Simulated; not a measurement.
# alpha-Ga2Se3 ferroelectric layer 3 layers, AB: dipole of the cell against applied field, fitted and tested on a withheld row

System: alpha-Ga2Se3 ferroelectric layer 3 layers, AB, 9 Se and 6 Ga in the cell. Cell as run: a = 3.791, b = 3.791, c = 43.137 Å, angles 90.0, 90.0, 120.0°, 15 atoms. From the study “3-layer alpha-Ga2Se3 ferroelectric layer (AB) in a perpendicular field”.

Method: plane-wave DFT, PBE-D3(BJ), built-in PAW (set soft_1); response to a field along the normal, atoms held; PAW set soft_1. The program's warnings: vacuum below Fermi and xc potential rough in thin density. There is no gap over 0.03 eV, with or without the field. Spin-orbit coupling is left out.

Computed values, one withheld:

```
applied field (V/Å)  dipole of the cell (e·Å)
               -0.1                   -0.3372
                  0                   -0.1516
                0.1                         ?
                0.2                    0.2199
                0.3                    0.4060
```

**Question.** Choose a law, fit it, and give the withheld dipole of the cell (applied field = 0.1 V/Å).

**Law.** In a weak field the induced dipole is proportional to the field, so the points should lie on a straight line whose intercept is the permanent dipole. In symbols, p = c0 + c1 F, with dipole of the cell in e·Å.

**Fit.** Least squares on 4 rows: the means are 0.1 for F and 0.034275 for the value; the sums about the means are Sxx = 0.1 and Sxy = 0.18579. So c1 = Sxy/Sxx = 1.8579 and c0 = 0.034275 − c1 × 0.1 = -0.151515.

```
applied field (V/Å)  computed       fit  computed − fit
               -0.1   -0.3372  -0.33731         0.00011
                  0   -0.1516  -0.15152        -0.00009
                0.2    0.2199   0.22007        -0.00016
                0.3    0.4060   0.40586         0.00015
```

The slope, 1.86 e Å²/V, is the response of the cell; times 14.40 eV Å it is a polarisability volume α of 26.8 Å³. Over the cell's area of 12.44 Å², 4πα/A = 27 Å, which in a slab model is d (1 − 1/ε).

**Prediction.** At applied field = 0.1 V/Å the law predicts 0.03427 e·Å. The computed value is 0.0341 e·Å, 0.00018 below the prediction. The row lies between fitted rows, so this is an interpolation. The miss is 1.4 times the rms residual of the fit, 0.00013.

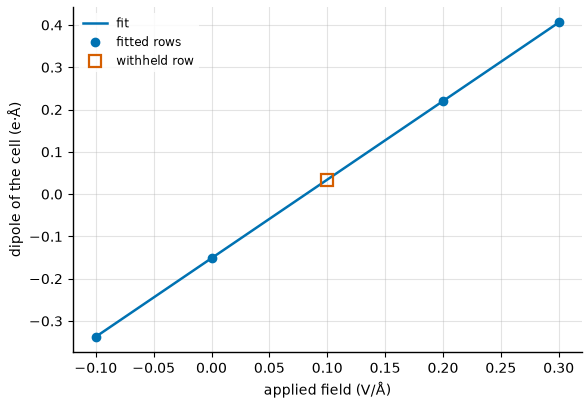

The rows, the fitted law and the withheld row.

Wall times in the study that this comes from, which may hold more runs than are used here (PBE-D3(BJ), Ga2Se3, 15 atoms, k-mesh 12×12×1, cutoff 420 eV), all on 4 threads of AMD EPYC 7R13 (Zen 3), shared host:

| run | runs | wall time |
| --- | --- | --- |
| SCF, bands and DOS | 1 | 2.2 min |
| SCF and bands | 4 | 2.2 to 2.5 min each |

[Logs are printed without paths, hosts, clocks, repeated set-up lines and the standing remarks that a program may print on its own settings, such as how far it seeks lower states.]

[Hosts, paths, dates, database ids (printed as entryN), source tags and the programs' standing remarks are cut or masked in the printed files.]

[Maps of the electrostatic potential energy from the program leave out the sawtooth potential of an applied field or a dipole correction, so their vacuum need not be flat; planar profiles and work functions include it.]
